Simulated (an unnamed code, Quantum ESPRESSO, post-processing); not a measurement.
# Cd(0001), 4 layers, one monolayer of H on top sites against a metal electrode, part 3 of 5

How does the Fermi level of Cd(0001), 4 layers, one monolayer of H on top sites move as charge is added against a counter-electrode?

Quantum ESPRESSO 7.5; plane-wave DFT, PBE, GBRV ultrasoft pseudopotentials; geometry by the unnamed code with PAW datasets.

So far. Step 3 (Ground state: charge -0.0231 e): Gauss's law asks for a slope of 180.95 q/A = -0.544 eV/Å in the gap; the run gives -0.543. Step 4 (Ground state: charge -0.0115 e): The electrode's potential over the Fermi level goes from 3.262 to 4.516 eV, the far face's from 3.687 to 3.688 eV.

## 5. Self-consistent run

q2.in reads:

```
&control
  prefix = 'q2'
  outdir = './out'
  pseudo_dir = './pseudo'
  calculation = 'scf'
  tprnfor = .true.
/
&system
  ibrav = 0
  nat = 5
  ntyp = 2
  ecutwfc = 40
  ecutrho = 200
  occupations = 'smearing'
  smearing = 'mv'
  degauss = 0.02
  assume_isolated = 'esm'
  esm_bc = 'bc3'
  tot_charge = 0.0
/
&electrons
  conv_thr = 1e-08
  mixing_beta = 0.4
  electron_maxstep = 120
  mixing_mode = 'local-TF'
  startingpot = 'file'
/
ATOMIC_SPECIES
  Cd  112.4140  cd_pbe_v1.uspp.F.UPF
  H   1.0080  h_pbe_v1.4.uspp.F.UPF
CELL_PARAMETERS angstrom
  2.98000000001292 0.00000000000000 0.00000000000000
  1.49000000000646 2.58075570328881 0.00000000000000
  0.00000000000000 0.00000000000000 26.43042000000000
ATOMIC_POSITIONS crystal
  Cd  0.666666666667 0.666666666667 -0.071533036008
  Cd  0.000000000000 0.000000000000 0.034789148792
  Cd  0.666666666667 0.666666666667 0.143426726504
  Cd  -0.000000000000 0.000000000000 0.243069825668
  H   -0.000000000000 0.000000000000 0.308002982380
K_POINTS automatic
  12 12 1 0 0 0
```

Run with:

```bash
$ cp -r out/q1.save out/q2.save
$ OMP_NUM_THREADS=1 mpirun -n 4 pw.x -nk 4 -in q2.in > q2.out
```

What it wrote:

```text
[banner, memory and clock lines left out]
Program PWSCF v.7.5 starts
[...]
Message from routine setup:
[...]
number of electrons       =        49.00
     number of Kohn-Sham states=           30
     kinetic-energy cutoff     =      40.0000  Ry
     charge density cutoff     =     200.0000  Ry
[...]
number of k points=    19  Marzari-Vanderbilt smearing, width (Ry)=  0.0200
[...]
Dense  grid:    65541 G-vectors     FFT dimensions: (  25,  25, 225)
[...]
The initial density is read from file :
[...]
negative rho (up, down):  8.817E-02 0.000E+00
     Starting wfcs are   37 randomized atomic wfcs
[...]
negative rho (up, down):  8.841E-02 0.000E+00
[...]
estimated scf accuracy    <       0.26071348 Ry
[...]
negative rho (up, down):  8.914E-02 0.000E+00
[...]
estimated scf accuracy    <       0.11984875 Ry
[...]
negative rho (up, down):  8.840E-02 0.000E+00
[...]
estimated scf accuracy    <       0.00393149 Ry
[...]
negative rho (up, down):  8.778E-02 0.000E+00
[...]
estimated scf accuracy    <       0.00616115 Ry
[...]
negative rho (up, down):  8.766E-02 0.000E+00
[...]
estimated scf accuracy    <       0.00067376 Ry
[...]
negative rho (up, down):  8.790E-02 0.000E+00
[...]
estimated scf accuracy    <       0.00035944 Ry
[...]
negative rho (up, down):  8.801E-02 0.000E+00
[...]
estimated scf accuracy    <       0.00013319 Ry
[...]
negative rho (up, down):  8.801E-02 0.000E+00
[...]
estimated scf accuracy    <       0.00006313 Ry
[...]
negative rho (up, down):  8.809E-02 0.000E+00
[...]
estimated scf accuracy    <       0.00002579 Ry
[...]
negative rho (up, down):  8.801E-02 0.000E+00
[...]
estimated scf accuracy    <       0.00007937 Ry
[...]
negative rho (up, down):  8.799E-02 0.000E+00
[...]
estimated scf accuracy    <       0.00001428 Ry
[...]
negative rho (up, down):  8.801E-02 0.000E+00
[...]
estimated scf accuracy    <       0.00000515 Ry
[...]
negative rho (up, down):  8.804E-02 0.000E+00
[...]
estimated scf accuracy    <       0.00000564 Ry
[...]
negative rho (up, down):  8.813E-02 0.000E+00
[...]
estimated scf accuracy    <       0.00000265 Ry
[...]
negative rho (up, down):  8.813E-02 0.000E+00
[...]
estimated scf accuracy    <       0.00000046 Ry
[...]
negative rho (up, down):  8.814E-02 0.000E+00
[...]
estimated scf accuracy    <       0.00000035 Ry
[...]
negative rho (up, down):  8.817E-02 0.000E+00
[...]
estimated scf accuracy    <       0.00000016 Ry
[...]
negative rho (up, down):  8.819E-02 0.000E+00
[...]
estimated scf accuracy    <       0.00000011 Ry
[...]
negative rho (up, down):  8.819E-02 0.000E+00
[...]
estimated scf accuracy    <       0.00000003 Ry
[...]
negative rho (up, down):  8.819E-02 0.000E+00
[...]
estimated scf accuracy    <       0.00000001 Ry
[...]
negative rho (up, down):  8.819E-02 0.000E+00
[...]
the Fermi energy is    -5.7689 ev
!    total energy              =    -459.96772494 Ry
     estimated scf accuracy    <          4.5E-09 Ry
     smearing contrib. (-TS)   =      -0.00021751 Ry
     internal energy E=F+TS    =    -459.96750743 Ry
[...]
one-electron contribution =  -37147.16947600 Ry
     hartree contribution      =   18591.89170924 Ry
     xc contribution           =    -158.13454687 Ry
     ewald contribution        =   18253.44480620 Ry
     convergence has been achieved in  21 iterations
     negative rho (up, down):  8.819E-02 0.000E+00
[...]
Total force =     0.006387     Total SCF correction =     0.000245
[...]
```

Read from the output:

- Fermi energy: -5.769 eV
- vacuum line at the lower end of the cell, over the Fermi level: 3.684 eV
- slope of the potential above: 1.25e-5 eV/Å
- vacuum line at the upper end of the cell, over the Fermi level: 5.769 eV

The run needed 21 iterations to bring the estimated error under 1e-08 Ry.

The electrode's potential over the Fermi level goes from 4.516 to 5.769 eV, the far face's from 3.688 to 3.684 eV.

## 6. Self-consistent run: charge 0.0115 e

q3.in, as its differences from the input of step 5:

```diff
@@ -1,3 +1,3 @@
 &control
-  prefix = 'q2'
+  prefix = 'q3'
   outdir = './out'
@@ -18,3 +18,3 @@
   esm_bc = 'bc3'
-  tot_charge = 0.0
+  tot_charge = 0.0115
 /
```

Run with:

```bash
$ cp -r out/q2.save out/q3.save
$ OMP_NUM_THREADS=1 mpirun -n 4 pw.x -nk 4 -in q3.in > q3.out
```

What it wrote:

```text
[banner, memory and clock lines left out]
Program PWSCF v.7.5 starts
[...]
Message from routine setup:
[...]
number of electrons       =        48.99
     number of Kohn-Sham states=           29
     kinetic-energy cutoff     =      40.0000  Ry
     charge density cutoff     =     200.0000  Ry
[...]
number of k points=    19  Marzari-Vanderbilt smearing, width (Ry)=  0.0200
[...]
Dense  grid:    65541 G-vectors     FFT dimensions: (  25,  25, 225)
[...]
The initial density is read from file :
[...]
negative rho (up, down):  8.817E-02 0.000E+00
     Starting wfcs are   37 randomized atomic wfcs
[...]
negative rho (up, down):  8.841E-02 0.000E+00
[...]
estimated scf accuracy    <       0.26072985 Ry
[...]
negative rho (up, down):  8.916E-02 0.000E+00
[...]
estimated scf accuracy    <       0.11918061 Ry
[...]
negative rho (up, down):  8.846E-02 0.000E+00
[...]
estimated scf accuracy    <       0.00451868 Ry
[...]
negative rho (up, down):  8.777E-02 0.000E+00
[...]
estimated scf accuracy    <       0.00827047 Ry
[...]
negative rho (up, down):  8.764E-02 0.000E+00
[...]
estimated scf accuracy    <       0.00167812 Ry
[...]
negative rho (up, down):  8.773E-02 0.000E+00
[...]
estimated scf accuracy    <       0.00036368 Ry
[...]
negative rho (up, down):  8.782E-02 0.000E+00
[...]
estimated scf accuracy    <       0.00017884 Ry
[...]
negative rho (up, down):  8.795E-02 0.000E+00
[...]
estimated scf accuracy    <       0.00005043 Ry
[...]
negative rho (up, down):  8.800E-02 0.000E+00
[...]
estimated scf accuracy    <       0.00005052 Ry
[...]
negative rho (up, down):  8.805E-02 0.000E+00
[...]
estimated scf accuracy    <       0.00007265 Ry
[...]
negative rho (up, down):  8.803E-02 0.000E+00
[...]
estimated scf accuracy    <       0.00000717 Ry
[...]
negative rho (up, down):  8.804E-02 0.000E+00
[...]
estimated scf accuracy    <       0.00000723 Ry
[...]
negative rho (up, down):  8.812E-02 0.000E+00
[...]
estimated scf accuracy    <       0.00001106 Ry
[...]
negative rho (up, down):  8.815E-02 0.000E+00
[...]
estimated scf accuracy    <       0.00000204 Ry
[...]
negative rho (up, down):  8.814E-02 0.000E+00
[...]
estimated scf accuracy    <       0.00000045 Ry
[...]
negative rho (up, down):  8.815E-02 0.000E+00
[...]
estimated scf accuracy    <       0.00000037 Ry
[...]
negative rho (up, down):  8.819E-02 0.000E+00
[...]
estimated scf accuracy    <       0.00000017 Ry
[...]
negative rho (up, down):  8.819E-02 0.000E+00
[...]
estimated scf accuracy    <       0.00000006 Ry
[...]
negative rho (up, down):  8.819E-02 0.000E+00
[...]
estimated scf accuracy    <       0.00000001 Ry
[...]
negative rho (up, down):  8.820E-02 0.000E+00
[...]
the Fermi energy is    -7.0327 ev
!    total energy              =    -459.96229498 Ry
     estimated scf accuracy    <          1.9E-09 Ry
     smearing contrib. (-TS)   =      -0.00011215 Ry
     internal energy E=F+TS    =    -459.96218283 Ry
[...]
one-electron contribution =  -37142.64726291 Ry
     hartree contribution      =   18587.36812934 Ry
     xc contribution           =    -158.12785545 Ry
     ewald contribution        =   18253.44480620 Ry
     convergence has been achieved in  20 iterations
     negative rho (up, down):  8.820E-02 0.000E+00
[...]
Total force =     0.006408     Total SCF correction =     0.000250
[...]
```

Numbers from this step:

| Property | Result |
| --- | --- |
| Fermi energy | -7.033 eV |
| vacuum line at the lower end of the cell, over the Fermi level | 3.682 eV |
| slope of the potential above | 0.2703 eV/Å |
| vacuum line at the upper end of the cell, over the Fermi level | 7.033 eV |

The electrode's potential over the Fermi level goes from 5.769 to 7.033 eV, the far face's from 3.684 to 3.682 eV.

## 7. Ground state: charge 0.0231 e

q4.in, as its differences from the input of step 6:

```diff
@@ -1,3 +1,3 @@
 &control
-  prefix = 'q3'
+  prefix = 'q4'
   outdir = './out'
@@ -18,3 +18,3 @@
   esm_bc = 'bc3'
-  tot_charge = 0.0115
+  tot_charge = 0.0231
 /
```

Run with:

```bash
$ cp -r out/q3.save out/q4.save
$ OMP_NUM_THREADS=1 mpirun -n 4 pw.x -nk 4 -in q4.in > q4.out
```

What it wrote:

```text
[banner, memory and clock lines left out]
Program PWSCF v.7.5 starts
[...]
Message from routine setup:
[...]
number of electrons       =        48.98
     number of Kohn-Sham states=           29
     kinetic-energy cutoff     =      40.0000  Ry
     charge density cutoff     =     200.0000  Ry
[...]
number of k points=    19  Marzari-Vanderbilt smearing, width (Ry)=  0.0200
[...]
Dense  grid:    65541 G-vectors     FFT dimensions: (  25,  25, 225)
[...]
The initial density is read from file :
[...]
negative rho (up, down):  8.818E-02 0.000E+00
     Starting wfcs are   37 randomized atomic wfcs
[...]
negative rho (up, down):  8.842E-02 0.000E+00
[...]
estimated scf accuracy    <       0.26749673 Ry
[...]
negative rho (up, down):  8.908E-02 0.000E+00
[...]
estimated scf accuracy    <       0.11818729 Ry
[...]
negative rho (up, down):  8.840E-02 0.000E+00
[...]
estimated scf accuracy    <       0.00520154 Ry
[...]
negative rho (up, down):  8.772E-02 0.000E+00
[...]
estimated scf accuracy    <       0.00908204 Ry
[...]
negative rho (up, down):  8.766E-02 0.000E+00
[...]
estimated scf accuracy    <       0.00294041 Ry
[...]
negative rho (up, down):  8.770E-02 0.000E+00
[...]
estimated scf accuracy    <       0.00126598 Ry
[...]
negative rho (up, down):  8.772E-02 0.000E+00
[...]
estimated scf accuracy    <       0.00009028 Ry
[...]
negative rho (up, down):  8.781E-02 0.000E+00
[...]
estimated scf accuracy    <       0.00007617 Ry
[...]
negative rho (up, down):  8.799E-02 0.000E+00
[...]
estimated scf accuracy    <       0.00003979 Ry
[...]
negative rho (up, down):  8.804E-02 0.000E+00
[...]
estimated scf accuracy    <       0.00003428 Ry
[...]
negative rho (up, down):  8.803E-02 0.000E+00
[...]
estimated scf accuracy    <       0.00001058 Ry
[...]
negative rho (up, down):  8.804E-02 0.000E+00
[...]
estimated scf accuracy    <       0.00001042 Ry
[...]
negative rho (up, down):  8.811E-02 0.000E+00
[...]
estimated scf accuracy    <       0.00000958 Ry
[...]
negative rho (up, down):  8.812E-02 0.000E+00
[...]
estimated scf accuracy    <       0.00001074 Ry
[...]
negative rho (up, down):  8.814E-02 0.000E+00
[...]
estimated scf accuracy    <       0.00000148 Ry
[...]
negative rho (up, down):  8.813E-02 0.000E+00
[...]
estimated scf accuracy    <       0.00000140 Ry
[...]
negative rho (up, down):  8.814E-02 0.000E+00
[...]
estimated scf accuracy    <       0.00000100 Ry
[...]
negative rho (up, down):  8.820E-02 0.000E+00
[...]
estimated scf accuracy    <       0.00000033 Ry
[...]
negative rho (up, down):  8.820E-02 0.000E+00
[...]
estimated scf accuracy    <       0.00000004 Ry
[...]
negative rho (up, down):  8.820E-02 0.000E+00
[...]
estimated scf accuracy    <       0.00000004 Ry
[...]
negative rho (up, down):  8.820E-02 0.000E+00
[...]
estimated scf accuracy    <       0.00000001 Ry
[...]
negative rho (up, down):  8.820E-02 0.000E+00
[...]
the Fermi energy is    -8.3165 ev
!    total energy              =    -459.95574080 Ry
     estimated scf accuracy    <          2.3E-09 Ry
     smearing contrib. (-TS)   =       0.00001258 Ry
     internal energy E=F+TS    =    -459.95575339 Ry
[...]
one-electron contribution =  -37138.04655521 Ry
     hartree contribution      =   18582.76696728 Ry
     xc contribution           =    -158.12097166 Ry
     ewald contribution        =   18253.44480620 Ry
     convergence has been achieved in  22 iterations
     negative rho (up, down):  8.820E-02 0.000E+00
[...]
Total force =     0.006373     Total SCF correction =     0.000326
[...]
```

Read from the output:

| Property | Result |
| --- | --- |
| Fermi energy | -8.316 eV |
| vacuum line at the lower end of the cell, over the Fermi level | 3.679 eV |
| slope of the potential above | 0.5430 eV/Å |
| vacuum line at the upper end of the cell, over the Fermi level | 8.316 eV |

The electrode's potential over the Fermi level goes from 7.033 to 8.316 eV, the far face's from 3.682 to 3.679 eV.

## 8. SCF with pw.x: charge 0.0461 e

q5.in, as its differences from the input of step 7:

```diff
@@ -1,3 +1,3 @@
 &control
-  prefix = 'q4'
+  prefix = 'q5'
   outdir = './out'
@@ -18,3 +18,3 @@
   esm_bc = 'bc3'
-  tot_charge = 0.0231
+  tot_charge = 0.0461
 /
```

Run with:

```bash
$ cp -r out/q4.save out/q5.save
$ OMP_NUM_THREADS=1 mpirun -n 4 pw.x -nk 4 -in q5.in > q5.out
```

What it wrote:

```text
[banner, memory and clock lines left out]
Program PWSCF v.7.5 starts
[...]
Message from routine setup:
[...]
number of electrons       =        48.95
     number of Kohn-Sham states=           29
     kinetic-energy cutoff     =      40.0000  Ry
     charge density cutoff     =     200.0000  Ry
[...]
number of k points=    19  Marzari-Vanderbilt smearing, width (Ry)=  0.0200
[...]
Dense  grid:    65541 G-vectors     FFT dimensions: (  25,  25, 225)
[...]
The initial density is read from file :
[...]
negative rho (up, down):  8.816E-02 0.000E+00
     Starting wfcs are   37 randomized atomic wfcs
[...]
negative rho (up, down):  8.957E-02 0.000E+00
[...]
estimated scf accuracy    <       2.34888771 Ry
[...]
negative rho (up, down):  9.050E-02 0.000E+00
[...]
estimated scf accuracy    <       0.39684548 Ry
[...]
negative rho (up, down):  9.047E-02 0.000E+00
[...]
estimated scf accuracy    <       0.08115109 Ry
[...]
negative rho (up, down):  8.852E-02 0.000E+00
[...]
estimated scf accuracy    <       0.00708206 Ry
[...]
negative rho (up, down):  8.764E-02 0.000E+00
[...]
estimated scf accuracy    <       0.01671665 Ry
[...]
negative rho (up, down):  8.762E-02 0.000E+00
[...]
estimated scf accuracy    <       0.00855550 Ry
[...]
negative rho (up, down):  8.772E-02 0.000E+00
[...]
estimated scf accuracy    <       0.00457704 Ry
[...]
negative rho (up, down):  8.803E-02 0.000E+00
[...]
estimated scf accuracy    <       0.00030025 Ry
[...]
negative rho (up, down):  8.777E-02 0.000E+00
[...]
estimated scf accuracy    <       0.00027762 Ry
[...]
negative rho (up, down):  8.795E-02 0.000E+00
[...]
estimated scf accuracy    <       0.00009225 Ry
[...]
negative rho (up, down):  8.797E-02 0.000E+00
[...]
estimated scf accuracy    <       0.00010053 Ry
[...]
negative rho (up, down):  8.832E-02 0.000E+00
[...]
estimated scf accuracy    <       0.00010504 Ry
[...]
negative rho (up, down):  8.825E-02 0.000E+00
[...]
estimated scf accuracy    <       0.00001389 Ry
[...]
negative rho (up, down):  8.814E-02 0.000E+00
[...]
estimated scf accuracy    <       0.00000801 Ry
[...]
negative rho (up, down):  8.820E-02 0.000E+00
[...]
estimated scf accuracy    <       0.00000617 Ry
[...]
negative rho (up, down):  8.819E-02 0.000E+00
[...]
estimated scf accuracy    <       0.00000112 Ry
[...]
negative rho (up, down):  8.819E-02 0.000E+00
[...]
estimated scf accuracy    <       0.00000105 Ry
[...]
negative rho (up, down):  8.819E-02 0.000E+00
[...]
estimated scf accuracy    <       0.00000055 Ry
[...]
negative rho (up, down):  8.820E-02 0.000E+00
[...]
estimated scf accuracy    <       0.00000005 Ry
[...]
negative rho (up, down):  8.820E-02 0.000E+00
[...]
estimated scf accuracy    <       0.00000003 Ry
[...]
negative rho (up, down):  8.821E-02 0.000E+00
[...]
estimated scf accuracy    <       0.00000003 Ry
[...]
negative rho (up, down):  8.821E-02 0.000E+00
[...]
estimated scf accuracy    <       0.00000003 Ry
[...]
negative rho (up, down):  8.821E-02 0.000E+00
[...]
the Fermi energy is   -10.8880 ev
!    total energy              =    -459.93950216 Ry
     estimated scf accuracy    <          4.6E-09 Ry
     smearing contrib. (-TS)   =       0.00034019 Ry
     internal energy E=F+TS    =    -459.93984235 Ry
[...]
one-electron contribution =  -37128.86278341 Ry
     hartree contribution      =   18573.58532639 Ry
     xc contribution           =    -158.10719153 Ry
     ewald contribution        =   18253.44480620 Ry
     convergence has been achieved in  23 iterations
     negative rho (up, down):  8.821E-02 0.000E+00
[...]
Total force =     0.006650     Total SCF correction =     0.000478
[...]
```

Numbers from this step:

```
Fermi energy                                                   : -10.89 eV
vacuum line at the lower end of the cell, over the Fermi level : 3.677 eV
slope of the potential above                                   : 1.084 eV/Å
vacuum line at the upper end of the cell, over the Fermi level : 10.89 eV
```

The electrode's potential over the Fermi level goes from 8.316 to 10.887 eV, the far face's from 3.679 to 3.677 eV.

Gauss's law asks for a slope of 180.95 q/A = 1.085 eV/Å in the gap; the run gives 1.084.

Each curve counts from the Fermi level of its own run.

The potential energy (potential at -0.0231 e) oscillates, so the rows of the table below give means over windows of 2.82 Å about each position, cut where the curve ends. Its maxima inside the range that stand out by 2 % of the span (Å: eV): -0.5: 1.06, 2.4: 1.31, 5.0: 0.554, 9.3: 5.19. Its minima: -1.9: -14.1, 0.9: -14.3, 3.8: -14.3, 6.5: -14.1.

The runs together. Table of potential energy by z; means over each step:

```csv
z (Å),potential at -0.0231 e (eV),potential at -0.0115 e (eV),potential at 0 e (eV),potential at 0.0115 e (eV),potential at 0.0231 e (eV),potential at 0.0461 e (eV)
-11.75,3.69,3.69,3.68,3.68,3.68,3.68
-8.93,3.69,3.69,3.68,3.68,3.68,3.68
-6.11,3.68,3.68,3.68,3.68,3.67,3.67
-3.29,-1.23,-1.22,-1.23,-1.22,-1.22,-1.21
-0.47,-6.03,-6.03,-6.03,-6.02,-6.02,-6.00
2.35,-5.69,-5.69,-5.69,-5.68,-5.68,-5.66
5.17,-7.07,-7.06,-7.06,-7.05,-7.05,-7.03
7.99,0.365,0.425,0.487,0.553,0.621,0.768
10.81,4.55,5.15,5.76,6.37,7.00,8.27
```

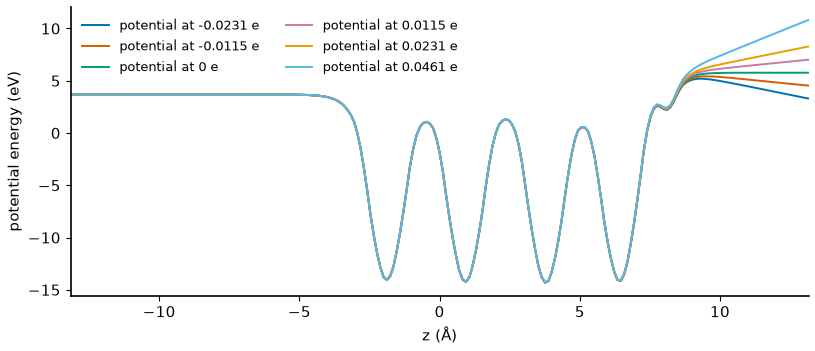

Potential energy, plotted against z.

## 9. Potential against charge, and the capacitance

This step gave:

| Item | Value |
| --- | --- |
| mean capacitance (straight-line fit) | 1.890 μF/cm² |
| effective gap ε₀/C | 4.684 Å |

Electrode's potential less the Fermi level against charge of the slab:

```csv
charge of the slab (1e13 e/cm²),electrode's potential less the Fermi level (eV)
-3.00,3.26
-1.50,4.52
0.00,5.77
1.50,7.03
3.00,8.32
5.99,10.9
```

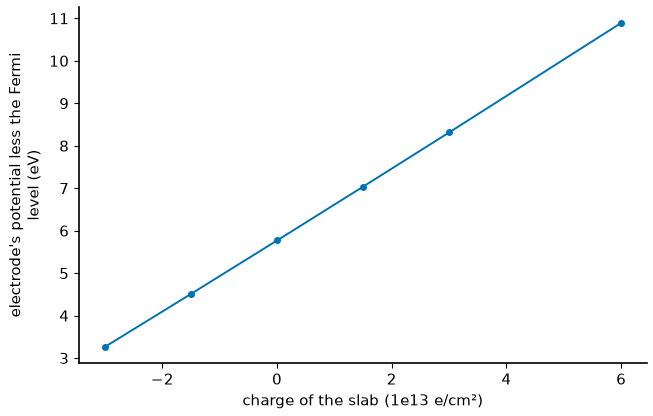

Electrode's potential less the Fermi level, plotted against charge of the slab.

Differential capacitance against charge of the slab:

```csv
charge of the slab (1e13 e/cm²),differential capacitance (μF/cm²)
-2.25,1.93
-0.75,1.91
0.75,1.90
2.25,1.88
4.50,1.86
```

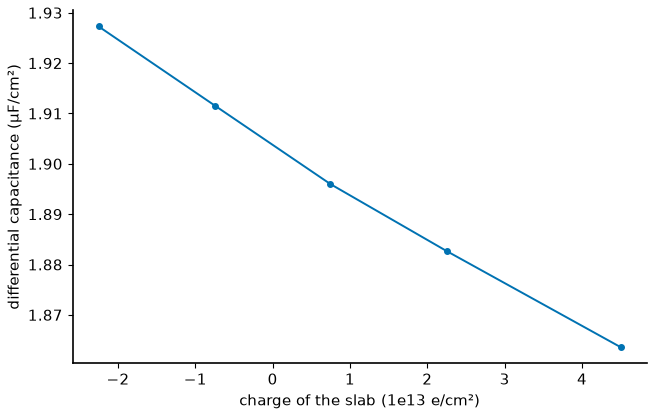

Differential capacitance, plotted against charge of the slab.

(Part 3 of 5 ends here.)

[Logs are printed without paths, hosts, clocks, repeated set-up lines and the standing remarks that a program may print on its own settings, such as how far it seeks lower states.]

[Hosts, paths, dates, database ids (printed as entryN), source tags and the programs' standing remarks are cut or masked in the printed files.]

[Maps of the electrostatic potential energy from the unnamed code leave out the sawtooth potential of an applied field or a dipole correction, so their vacuum need not be flat; planar profiles and work functions include it.]
